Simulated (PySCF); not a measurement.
**RbBr: density, localisation and related maps**

```json
{"atom": "Rb", "x (Å)": "0.0000", "y (Å)": "0.0000", "z (Å)": "-1.4446"}
{"atom": "Br", "x (Å)": "0.0000", "y (Å)": "0.0000", "z (Å)": "1.5544"}
```

Core potentials replace the inner electrons of Rb.

All numbers below come from PySCF, PBE0/def2-SVP, non-relativistic Hamiltonian with scalar-relativistic core potentials where named, at a bond length of 2.999 Å.

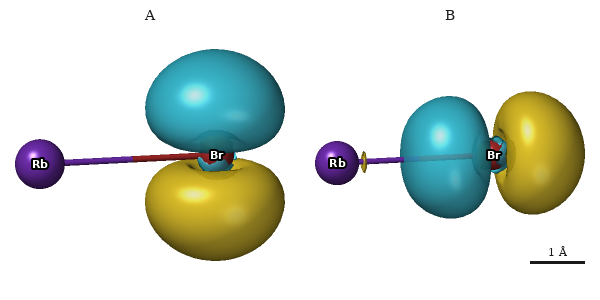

Figure 1. Two frontier orbitals, each drawn at the value that holds 80 % of its norm (yellow and cyan are the two phases), in no order; of a degenerate pair one member is drawn.

Q: Name the orbitals and rank them from lowest to highest energy.

A: Orbital B: σ, occupied, −5.73 eV; mainly on Br (95 %).
Orbital A: π, occupied, −5.48 eV; almost wholly on Br.

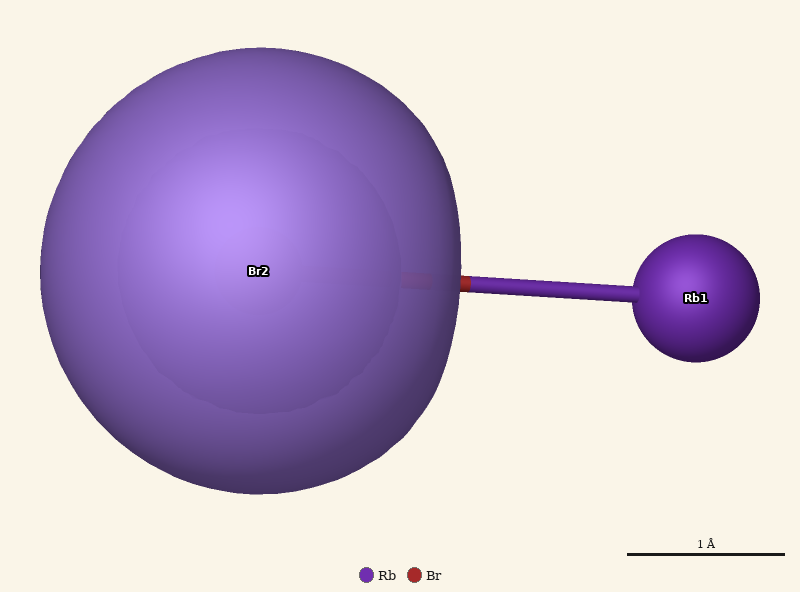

Figure 2. Isosurface of the ELF at 0.75 (purple), seen from one side. Only the valence region is drawn (cores and ρ < 0.01 e/Å³ removed).

Q: What do the ELF domains correspond to?

A: At this value the surface marks out one region wrapped around Br (its valence shell). Along the contacts the grid gives the following. Rb–Br (3.00 Å): the ELF peaks at about 0.80 in the valence shell of Br, 1.0 Å from its nucleus, and is about 0.15 at the midpoint (a largely ionic contact).

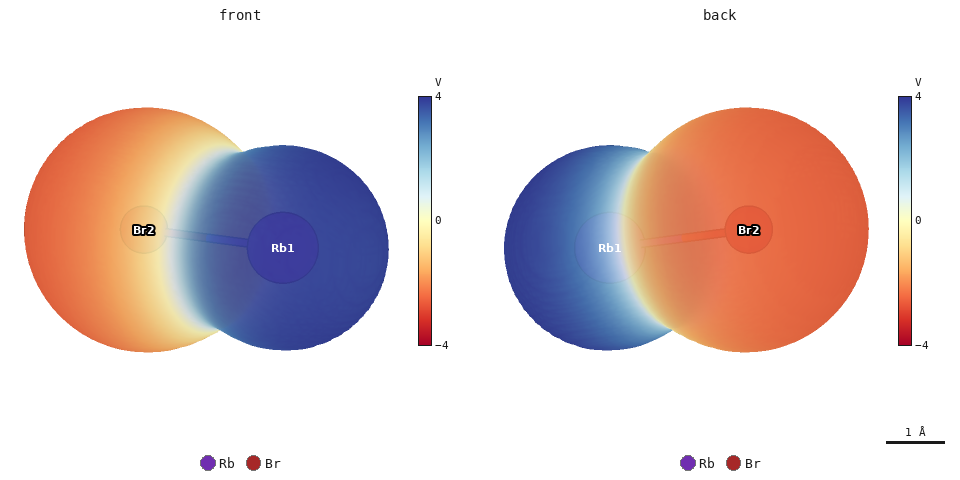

Figure 3. The molecular electrostatic potential painted on the density surface at 0.002 e/bohr³, seen from the front and from behind; the colour scale runs from red (negative) to blue (positive).

Q: Where is the surface potential most negative and most positive?

A: The most negative region (about −2.5 V, or −58 kcal/mol for a unit charge) lies over Br2, the most positive (about +3.9 V, or +90 kcal/mol for a unit charge) over Rb1.
